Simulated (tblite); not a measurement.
## Geometry relaxation of C5H9NSeSi (part 2 of 4)

C5H9NSeSi; GFN2-xTB geometry optimisation, gas phase (tblite 0.8.0). It belongs to a series of runs on one base structure; here: H on C replaced by vinyl.

Geometry of the input (Å):
```
C  2.8494  -0.4369  0.0536
C  1.7432  0.1585  -0.4386
C  0.6794  0.6993  0.4585
Si -0.9510  -0.1444  0.0850
C  -2.1260  1.1913  -0.4844
Se -0.7258  -1.6375  -1.6230
C  -1.5672  -0.9852  1.5658
N  -1.9384  -1.5040  2.5183
H  3.5590  -0.7968  -0.6929
H  3.0225  -0.5576  1.1204
H  1.6198  0.2426  -1.4894
H  0.9657  0.6292  1.5272
H  0.5667  1.7794  0.2007
H  -2.4105  1.7883  0.3909
H  -1.5075  1.8422  -1.1668
H  -2.9736  0.7884  -1.0292
H  -0.8127  -3.0446  -1.0060
```

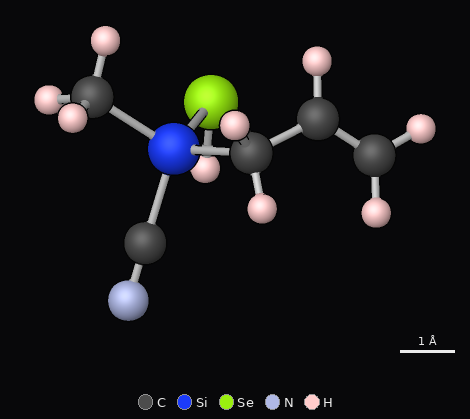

Figure 1. The geometry at step 83 of the log (ball-and-stick view, seen at a tilt).

**Trajectory as extended XYZ, continued**
```
17
Properties=species:S:1:pos:R:3:forces:R:3 step=44 energy=-626.99413
C     2.9125   -0.4943    0.0285    0.0020   0.0190  -0.0050
C     1.8784    0.1954   -0.4165    0.0060  -0.0210   0.0040
C     0.7737    0.7056    0.4466   -0.0070  -0.0140   0.0110
Si   -0.9303   -0.0677   -0.0009   -0.0180  -0.0450  -0.0440
C    -2.2361    1.2107   -0.5277    0.0040   0.0070  -0.0030
Se   -0.7433   -1.7157   -1.6322    0.0080   0.0120   0.0210
C    -1.5697   -0.9765    1.5088    0.0230  -0.0110   0.0090
N    -1.9402   -1.5568    2.4233   -0.0140  -0.0020   0.0150
H     3.6793   -0.8601   -0.6316    0.0060   0.0150  -0.0140
H     3.0446   -0.7112    1.0760   -0.0380  -0.0250   0.0090
H     1.7822    0.4039   -1.4749   -0.0180   0.0140   0.0020
H     1.0018    0.4961    1.4916    0.0210   0.0150   0.0330
H     0.6931    1.7890    0.3393    0.0170   0.0040  -0.0250
H    -2.5292    1.8357    0.3102   -0.0060   0.0050   0.0050
H    -1.8502    1.8598   -1.3087    0.0070  -0.0060  -0.0250
H    -3.1276    0.7235   -0.9124    0.0050  -0.0050   0.0120
H    -0.8459   -2.8255   -0.7292   -0.0010   0.0370  -0.0060
17
Properties=species:S:1:pos:R:3:forces:R:3 step=50 energy=-626.99777
C     2.8887   -0.5169    0.0201   -0.0440  -0.0230   0.0040
C     1.8815    0.2199   -0.4114    0.0030  -0.0140  -0.0080
C     0.7761    0.7254    0.4540    0.0220  -0.0080  -0.0010
Si   -0.9142   -0.0734   -0.0059   -0.0030   0.0920   0.0130
C    -2.2342    1.1959   -0.5274   -0.0190  -0.0260   0.0060
Se   -0.6680   -1.7048   -1.6323    0.0000   0.0090  -0.0460
C    -1.5563   -0.9761    1.5065   -0.0240  -0.0110   0.0150
N    -1.9568   -1.5334    2.4228    0.0180  -0.0060  -0.0020
H     3.6501   -0.8893   -0.6440   -0.0040   0.0440   0.0260
H     2.9856   -0.7813    1.0613    0.0110  -0.0140  -0.0220
H     1.8023    0.4711   -1.4627    0.0010   0.0120   0.0200
H     1.0013    0.5173    1.5007    0.0230   0.0140  -0.0030
H     0.6921    1.8085    0.3433   -0.0120  -0.0190  -0.0090
H    -2.4890    1.8517    0.3012    0.0320   0.0080  -0.0530
H    -1.8850    1.8077   -1.3566   -0.0120  -0.0260   0.0500
H    -3.1458    0.6961   -0.8445    0.0160   0.0040  -0.0090
H    -0.8353   -2.8064   -0.7349   -0.0110  -0.0340   0.0200
17
Properties=species:S:1:pos:R:3:forces:R:3 step=55 energy=-626.99966
C     2.8684   -0.5380    0.0156    0.0290  -0.0030  -0.0020
C     1.8851    0.2332   -0.4080   -0.0130   0.0120   0.0060
C     0.7824    0.7373    0.4593   -0.0110   0.0070   0.0030
Si   -0.9035   -0.0630   -0.0082    0.0020  -0.0300   0.0330
C    -2.2404    1.1842   -0.5279    0.0120   0.0090   0.0040
Se   -0.6271   -1.6999   -1.6307   -0.0180  -0.0020   0.0160
C    -1.5522   -0.9699    1.5005   -0.0090   0.0070  -0.0040
N    -1.9604   -1.5241    2.4152    0.0160  -0.0170   0.0060
H     3.6359   -0.8965   -0.6471    0.0160  -0.0020  -0.0080
H     2.9505   -0.8330    1.0489   -0.0070  -0.0170   0.0040
H     1.8218    0.5172   -1.4511    0.0160   0.0050  -0.0060
H     1.0090    0.5276    1.5052    0.0050   0.0110  -0.0030
H     0.6971    1.8195    0.3480   -0.0090   0.0060   0.0030
H    -2.4639    1.8674    0.2853   -0.0180   0.0190   0.0040
H    -1.9191    1.7724   -1.3819    0.0150   0.0010  -0.0330
H    -3.1591    0.6750   -0.8016   -0.0200  -0.0070  -0.0050
H    -0.8316   -2.7974   -0.7314   -0.0060  -0.0010  -0.0160
17
Properties=species:S:1:pos:R:3:forces:R:3 step=61 energy=-627.00127
C     2.8638   -0.5453    0.0122   -0.0250   0.0210   0.0000
C     1.8869    0.2397   -0.4043    0.0300   0.0020   0.0010
C     0.7823    0.7430    0.4630    0.0050  -0.0070  -0.0080
Si   -0.9044   -0.0641    0.0055   -0.0060   0.0010  -0.0110
C    -2.2392    1.1816   -0.5291   -0.0020   0.0020  -0.0130
Se   -0.6229   -1.6916   -1.6270   -0.0160   0.0000   0.0150
C    -1.5594   -0.9730    1.5084    0.0270  -0.0100   0.0260
N    -1.9506   -1.5352    2.4256   -0.0040  -0.0100  -0.0020
H     3.6391   -0.8911   -0.6497   -0.0240  -0.0040   0.0050
H     2.9306   -0.8672    1.0392    0.0080   0.0050  -0.0050
H     1.8363    0.5407   -1.4436    0.0070   0.0160   0.0050
H     1.0188    0.5467    1.5090   -0.0220  -0.0130   0.0070
H     0.6861    1.8236    0.3435    0.0150   0.0000  -0.0050
H    -2.4578    1.8858    0.2687    0.0010  -0.0060  -0.0230
H    -1.9163    1.7466   -1.4000   -0.0070  -0.0120   0.0080
H    -3.1628    0.6704   -0.7887    0.0220   0.0170   0.0060
H    -0.8376   -2.7986   -0.7426   -0.0080  -0.0030  -0.0060
17
Properties=species:S:1:pos:R:3:forces:R:3 step=66 energy=-627.00240
C     2.8491   -0.5581    0.0086    0.0110  -0.0190  -0.0080
C     1.8965    0.2599   -0.3988   -0.0230  -0.0070   0.0050
C     0.7868    0.7552    0.4659   -0.0070   0.0110   0.0090
Si   -0.8978   -0.0589    0.0113   -0.0010   0.0060  -0.0040
C    -2.2405    1.1742   -0.5334   -0.0040  -0.0030   0.0090
Se   -0.6019   -1.6854   -1.6168   -0.0100  -0.0090  -0.0200
C    -1.5496   -0.9708    1.5154    0.0180  -0.0050   0.0000
N    -1.9478   -1.5413    2.4245    0.0070  -0.0010  -0.0010
H     3.6224   -0.9023   -0.6550    0.0140  -0.0050  -0.0130
H     2.8985   -0.9165    1.0242   -0.0160   0.0230   0.0040
H     1.8681    0.5924   -1.4294    0.0050   0.0090   0.0150
H     1.0174    0.5555    1.5127   -0.0030  -0.0050   0.0010
H     0.6887    1.8352    0.3476   -0.0020   0.0130   0.0100
H    -2.4415    1.9061    0.2429    0.0200   0.0170   0.0000
H    -1.9412    1.7061   -1.4324    0.0140  -0.0010  -0.0020
H    -3.1715    0.6587   -0.7494   -0.0110  -0.0200  -0.0150
H    -0.8425   -2.7982   -0.7479   -0.0130  -0.0050   0.0110
17
Properties=species:S:1:pos:R:3:forces:R:3 step=72 energy=-627.00308
C     2.8451   -0.5627    0.0058   -0.0180   0.0130   0.0000
C     1.8975    0.2647   -0.3957    0.0110   0.0100   0.0040
C     0.7869    0.7598    0.4685   -0.0060  -0.0010   0.0030
Si   -0.8972   -0.0571    0.0139    0.0070  -0.0170   0.0160
C    -2.2413    1.1721   -0.5356    0.0100   0.0040  -0.0080
Se   -0.6074   -1.6853   -1.6161   -0.0080  -0.0140   0.0040
C    -1.5398   -0.9738    1.5208    0.0030   0.0050  -0.0230
N    -1.9402   -1.5491    2.4260    0.0190   0.0050  -0.0050
H     3.6205   -0.9031   -0.6581   -0.0060  -0.0010   0.0090
H     2.8856   -0.9272    1.0195    0.0010  -0.0050   0.0010
H     1.8797    0.6127   -1.4209   -0.0130   0.0010  -0.0070
H     1.0151    0.5582    1.5156    0.0030  -0.0010  -0.0020
H     0.6890    1.8403    0.3511   -0.0020  -0.0060   0.0110
H    -2.4335    1.9183    0.2299    0.0010  -0.0130  -0.0080
H    -1.9412    1.6900   -1.4430   -0.0010  -0.0070   0.0010
H    -3.1737    0.6540   -0.7433    0.0070   0.0130   0.0050
H    -0.8522   -2.7997   -0.7482   -0.0080   0.0140  -0.0010
17
Properties=species:S:1:pos:R:3:forces:R:3 step=77 energy=-627.00388
C     2.8335   -0.5648    0.0037    0.0080   0.0110   0.0080
C     1.8981    0.2791   -0.3915   -0.0040  -0.0050  -0.0020
C     0.7856    0.7662    0.4746    0.0060   0.0000   0.0000
Si   -0.8919   -0.0602    0.0153   -0.0010   0.0050  -0.0190
C    -2.2340    1.1669   -0.5411   -0.0040   0.0030  -0.0130
Se   -0.6181   -1.6892   -1.6172    0.0120   0.0080   0.0060
C    -1.5257   -0.9801    1.5204   -0.0080  -0.0040   0.0130
N    -1.9162   -1.5565    2.4290    0.0090  -0.0070   0.0080
H     3.6112   -0.9045   -0.6580   -0.0080   0.0040   0.0000
H     2.8649   -0.9425    1.0134   -0.0070   0.0010  -0.0130
H     1.8852    0.6419   -1.4122    0.0010  -0.0100   0.0100
H     1.0139    0.5620    1.5211    0.0040  -0.0140   0.0000
H     0.6834    1.8465    0.3632   -0.0130   0.0030  -0.0010
H    -2.4166    1.9292    0.2101    0.0110  -0.0020   0.0010
H    -1.9343    1.6626   -1.4607   -0.0100   0.0100  -0.0050
H    -3.1724    0.6538   -0.7329    0.0110   0.0020   0.0010
H    -0.8736   -2.7983   -0.7473   -0.0080  -0.0040   0.0060
17
Properties=species:S:1:pos:R:3:forces:R:3 step=83 energy=-627.00430
C     2.8288   -0.5647    0.0034   -0.0070  -0.0040  -0.0090
C     1.8987    0.2861   -0.3888   -0.0020   0.0010  -0.0010
C     0.7858    0.7687    0.4778   -0.0160  -0.0040   0.0050
Si   -0.8891   -0.0597    0.0116   -0.0150   0.0110   0.0120
C    -2.2315    1.1662   -0.5479    0.0050   0.0010   0.0110
Se   -0.6117   -1.6918   -1.6135    0.0160  -0.0140   0.0000
C    -1.5211   -0.9801    1.5193    0.0080   0.0060  -0.0080
N    -1.9004   -1.5610    2.4298    0.0030  -0.0010   0.0030
H     3.6045   -0.9049   -0.6594    0.0130   0.0000  -0.0050
H     2.8511   -0.9533    1.0083    0.0070  -0.0020   0.0130
H     1.8910    0.6556   -1.4062    0.0010   0.0060  -0.0120
H     1.0146    0.5569    1.5226   -0.0050  -0.0040   0.0080
H     0.6786    1.8494    0.3733    0.0030  -0.0020  -0.0010
H    -2.4035    1.9340    0.2005    0.0000   0.0000  -0.0100
H    -1.9436    1.6548   -1.4751    0.0020  -0.0010   0.0040
H    -3.1719    0.6516   -0.7235   -0.0050   0.0050  -0.0030
H    -0.8871   -2.7957   -0.7420   -0.0060   0.0010  -0.0040
17
Properties=species:S:1:pos:R:3:forces:R:3 step=88 energy=-627.00461
C     2.8227   -0.5654    0.0008    0.0100   0.0030   0.0080
C     1.8954    0.2905   -0.3880   -0.0010  -0.0010   0.0040
C     0.7813    0.7686    0.4813    0.0160   0.0030  -0.0080
Si   -0.8911   -0.0615    0.0129    0.0170  -0.0180  -0.0080
C    -2.2275    1.1665   -0.5515   -0.0120   0.0020  -0.0090
Se   -0.5993   -1.6968   -1.6099    0.0090   0.0090   0.0080
C    -1.5158   -0.9822    1.5226   -0.0050  -0.0060   0.0060
N    -1.8856   -1.5649    2.4360    0.0030   0.0050  -0.0050
H     3.6009   -0.9032   -0.6615   -0.0090   0.0070   0.0080
H     2.8436   -0.9565    1.0057    0.0030   0.0000  -0.0190
H     1.8915    0.6660   -1.4042   -0.0110  -0.0030   0.0190
H     1.0109    0.5559    1.5263   -0.0030  -0.0060  -0.0160
H     0.6711    1.8491    0.3787    0.0080  -0.0010   0.0000
H    -2.3919    1.9405    0.1912   -0.0100   0.0110   0.0100
H    -1.9402    1.6480   -1.4825    0.0100  -0.0060  -0.0020
H    -3.1711    0.6565   -0.7217   -0.0130   0.0050   0.0000
H    -0.9020   -2.7991   -0.7463   -0.0100  -0.0050   0.0030
17
Properties=species:S:1:pos:R:3:forces:R:3 step=94 energy=-627.00506
C     2.8211   -0.5629   -0.0005    0.0030   0.0030  -0.0010
C     1.8935    0.2940   -0.3856    0.0020   0.0020  -0.0020
C     0.7782    0.7666    0.4832   -0.0040   0.0010   0.0060
Si   -0.8931   -0.0630    0.0109   -0.0070   0.0080  -0.0010
C    -2.2277    1.1684   -0.5572    0.0030  -0.0050   0.0020
Se   -0.5815   -1.7043   -1.5999    0.0010  -0.0050   0.0010
C    -1.5092   -0.9847    1.5235   -0.0010   0.0000  -0.0020
N    -1.8636   -1.5712    2.4405   -0.0090   0.0020   0.0020
H     3.6012   -0.8946   -0.6627    0.0040   0.0000  -0.0080
H     2.8393   -0.9626    1.0004    0.0040  -0.0010   0.0040
H     1.8890    0.6771   -1.3983    0.0050  -0.0010  -0.0070
H     1.0048    0.5453    1.5264    0.0050   0.0020   0.0100
H     0.6693    1.8476    0.3877    0.0020   0.0050   0.0020
H    -2.3856    1.9503    0.1800    0.0020  -0.0100  -0.0040
H    -1.9361    1.6402   -1.4922   -0.0030  -0.0040   0.0030
H    -3.1765    0.6656   -0.7221    0.0060   0.0010  -0.0010
H    -0.9302   -2.7997   -0.7438   -0.0110   0.0020  -0.0050
17
Properties=species:S:1:pos:R:3:forces:R:3 step=99 energy=-627.00531
C     2.8217   -0.5591   -0.0020   -0.0160  -0.0010  -0.0100
C     1.8925    0.2981   -0.3842    0.0030  -0.0040   0.0060
C     0.7765    0.7676    0.4872    0.0150  -0.0020  -0.0040
Si   -0.8935   -0.0645    0.0106    0.0300  -0.0190   0.0110
C    -2.2258    1.1660   -0.5604   -0.0020   0.0120  -0.0070
Se   -0.5632   -1.7119   -1.5919   -0.0010   0.0070   0.0010
C    -1.5077   -0.9868    1.5238   -0.0030   0.0070   0.0050
N    -1.8582   -1.5699    2.4445   -0.0090   0.0000  -0.0050
H     3.5989   -0.8900   -0.6692   -0.0060   0.0070   0.0180
H     2.8403   -0.9635    0.9979    0.0100   0.0140  -0.0230
H     1.8876    0.6821   -1.3975   -0.0010  -0.0010   0.0200
H     1.0039    0.5420    1.5299    0.0000   0.0040  -0.0110
H     0.6679    1.8496    0.3966   -0.0020  -0.0150  -0.0010
H    -2.3780    1.9502    0.1749   -0.0030   0.0050   0.0020
H    -1.9338    1.6335   -1.4971    0.0040   0.0060  -0.0050
H    -3.1781    0.6704   -0.7234   -0.0040  -0.0230   0.0040
H    -0.9581   -2.8019   -0.7495   -0.0150   0.0020  -0.0010
17
Properties=species:S:1:pos:R:3:forces:R:3 step=105 energy=-626.99019
C     2.7994   -0.5564   -0.0432    0.0960   0.0300   0.0450
C     1.9074    0.3664   -0.3502    0.0230  -0.0380  -0.0640
C     0.7931    0.7995    0.5338   -0.0660  -0.0070   0.0250
Si   -0.8479   -0.0908    0.0586   -0.1450   0.0850  -0.0900
C    -2.1967    1.1047   -0.5900    0.0430   0.0060   0.0100
Se   -0.4047   -1.7527   -1.4986   -0.3970  -0.4710   0.3620
C    -1.4992   -1.0029    1.5655   -0.0100   0.0660   0.0210
N    -1.8953   -1.5635    2.4820    0.0160   0.0040  -0.0440
H     3.5727   -0.8248   -0.7370    0.0880  -0.0950  -0.0530
H     2.8194   -1.0521    0.9120   -0.0510   0.0030   0.0440
H     1.9423    0.8216   -1.3308   -0.0660   0.0850  -0.0370
H     1.0327    0.5777    1.5728    0.0130  -0.0470   0.0320
H     0.6573    1.8772    0.4510   -0.0570   0.0210  -0.0110
H    -2.2921    1.9693    0.0672   -0.0460  -0.1130  -0.0860
H    -1.9291    1.4674   -1.5843   -0.0300  -0.0490   0.1330
H    -3.1734    0.6234   -0.6680    0.1980   0.0540   0.0520
H    -1.2930   -2.7518   -0.8507    0.3900   0.4660  -0.3390
17
Properties=species:S:1:pos:R:3:forces:R:3 step=110 energy=-627.01752
C     2.8270   -0.5415   -0.0355    0.0640  -0.0050  -0.0030
C     1.9044    0.3435   -0.3646   -0.0210   0.0340   0.0060
C     0.7912    0.7821    0.5248    0.0180   0.0000   0.0060
Si   -0.8586   -0.0845    0.0486    0.0150  -0.0350   0.0280
C    -2.1941    1.1158   -0.5825    0.0190  -0.0360   0.0130
Se   -0.4389   -1.7638   -1.4941   -0.0060  -0.0540   0.0420
C    -1.5129   -0.9843    1.5600   -0.0040   0.0430  -0.0340
N    -1.9131   -1.5586    2.4655   -0.0070  -0.0130   0.0280
H     3.5984   -0.8326   -0.7268    0.0080  -0.0140  -0.0040
H     2.8625   -1.0017    0.9380   -0.0400   0.0130   0.0190
H     1.9060    0.7801   -1.3549   -0.0190   0.0120  -0.0380
H     1.0333    0.5576    1.5642   -0.0040  -0.0220  -0.0160
H     0.6550    1.8614    0.4406    0.0010  -0.0190   0.0070
H    -2.3306    1.9449    0.1014   -0.0140   0.0680   0.0580
H    -1.9143    1.5214   -1.5500    0.0030   0.0050  -0.0420
H    -3.1515    0.6174   -0.6937   -0.0210  -0.0320  -0.0230
H    -1.2707   -2.7452   -0.8510    0.0080   0.0570  -0.0470
17
Properties=species:S:1:pos:R:3:forces:R:3 step=116 energy=-627.02837
C     2.8833   -0.5020   -0.0459   -0.0410   0.0230   0.0020
C     1.9094    0.3291   -0.3741    0.0140   0.0250  -0.0090
C     0.8057    0.7599    0.5318    0.0080  -0.0050  -0.0030
Si   -0.8465   -0.1027    0.0631    0.0080  -0.0060   0.0200
C    -2.1788    1.0988   -0.5770   -0.0130   0.0030   0.0220
Se   -0.4087   -1.8140   -1.4372   -0.0340  -0.0380   0.0680
C    -1.5563   -0.9638    1.5702   -0.0040  -0.0200   0.0220
N    -2.0029   -1.5282    2.4606    0.0060   0.0170   0.0100
H     3.6431   -0.7953   -0.7505   -0.0280   0.0260   0.0130
H     2.9652   -0.9205    0.9439   -0.0240   0.0060   0.0120
H     1.8568    0.7320   -1.3783    0.0050  -0.0120  -0.0300
H     1.0567    0.5416    1.5694    0.0200  -0.0580   0.0000
H     0.6569    1.8377    0.4514    0.0340  -0.0010  -0.0160
H    -2.3727    1.8933    0.1374    0.0330   0.0130   0.0100
H    -1.8745    1.5551   -1.5149   -0.0020  -0.0070  -0.0080
H    -3.1172    0.5797   -0.7456   -0.0210  -0.0270  -0.0470
H    -1.4266   -2.6887   -0.9141    0.0390   0.0600  -0.0660
17
Properties=species:S:1:pos:R:3:forces:R:3 step=121 energy=-627.03663
C     2.9219   -0.4512   -0.0528    0.0140  -0.0270   0.0110
C     1.9038    0.3212   -0.3856   -0.0610  -0.0360  -0.0360
C     0.8108    0.7355    0.5388   -0.0030  -0.0020  -0.0150
Si   -0.8414   -0.1351    0.0973   -0.0140   0.0180  -0.0210
C    -2.1501    1.0788   -0.5699   -0.0230  -0.0080  -0.0600
Se   -0.4079   -1.8668   -1.3772    0.0050   0.0040   0.0430
C    -1.5897   -0.9633    1.6044    0.0480   0.0450  -0.0640
N    -2.0753   -1.5064    2.4862   -0.0350  -0.0400   0.1050
H     3.6732   -0.7383   -0.7684   -0.0030   0.0100   0.0120
H     3.0507   -0.8243    0.9513   -0.0220   0.0230  -0.0230
H     1.7977    0.6752   -1.4052    0.0310  -0.0060   0.0140
H     1.0813    0.5188    1.5723    0.0260   0.0030  -0.0240
H     0.6511    1.8104    0.4455    0.0140   0.0190   0.0670
H    -2.3903    1.8466    0.1605   -0.0170  -0.0470   0.0020
H    -1.7999    1.5770   -1.4703    0.0330  -0.0140  -0.0030
H    -3.0660    0.5531   -0.8268   -0.0180   0.0310   0.0350
H    -1.5769   -2.6193   -1.0102    0.0230   0.0260  -0.0410
```

The GFN2-xTB geometry optimisation behind this (17 atoms in its input) took 2.3 s of wall time on one thread of Arm Neoverse V1, with a peak memory of 0.18 GiB. The host was shared, so the time is rough.
